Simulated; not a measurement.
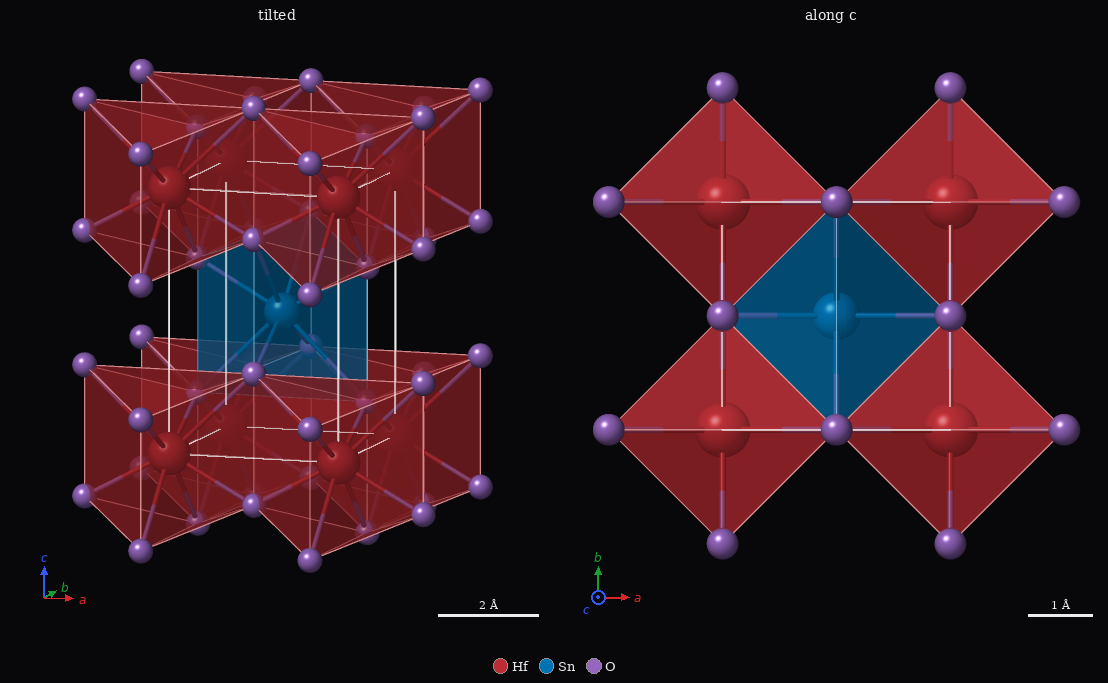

An orthographic polyhedral view of the structure, slightly off an axis and along the c axis. The wireframe shows the conventional unit cell. Some neighbours outside the box are added.

HfSnO4, space group P-4m2 (No. 115), a = 3.600 Å, b = 3.600 Å, c = 5.427 Å, α = 90.00°, β = 90.00°, γ = 90.00°. It goes back to a structure type filled with these elements by a generator (whether the compound takes this form wasn't checked). Earlier steps of the study may have refined or changed the cell and positions. A calculation with the program used it as input.

This one geometry was computed with an electronic-structure code (DFT, plane waves, PAW) at three levels of theory: PBEsol, PBE and PBE with spin-orbit coupling.

**Which level gives the highest pressure at this volume, and what does that say about its equilibrium volume?**

Highest: PBE (0.0 GPa) and PBE with spin-orbit coupling (-0.2 GPa), which points to the largest equilibrium volume. Lowest, with the smallest volume: PBEsol (-6.8 GPa). Levels within 0.5 GPa of each other can't be told apart.

**How does the band gap change with the level of theory?**

PBEsol: a gap of 1.69 eV, indirect; PBE: a gap of 1.78 eV, indirect; PBE with spin-orbit coupling: a gap of 1.78 eV, indirect.

**Collect the results in a table.**

| level | cutoff (eV) | k-mesh of the run's cell | gap (eV) | pressure (GPa) |
| --- | --- | --- | --- | --- |
| PBEsol | 420 | 8×8×6 | 1.69 | -6.8 |
| PBE | 420 | 8×8×6 | 1.78 | 0.0 |
| PBE with spin-orbit coupling | 420 | 8×8×6 | 1.78 | -0.2 |

Gaps are taken on the k-mesh, the band path or extra points of each run.

Wall time of the runs with 6 atoms in the input: PBEsol single point, 65 s; PBE single point, 68 s; PBE single point with spin-orbit coupling, 1.8 min. They ran on one thread of Intel Xeon 6975P-C (Granite Rapids). Launch command: `dft run input.yaml --threads 1 --pin off --max-ram 2560MiB --backend cpu --events-out ev --progress --plain --runs-dir out`. This isn't a like-for-like benchmark. The hosts were shared, so the times are rough. The program was a development build.
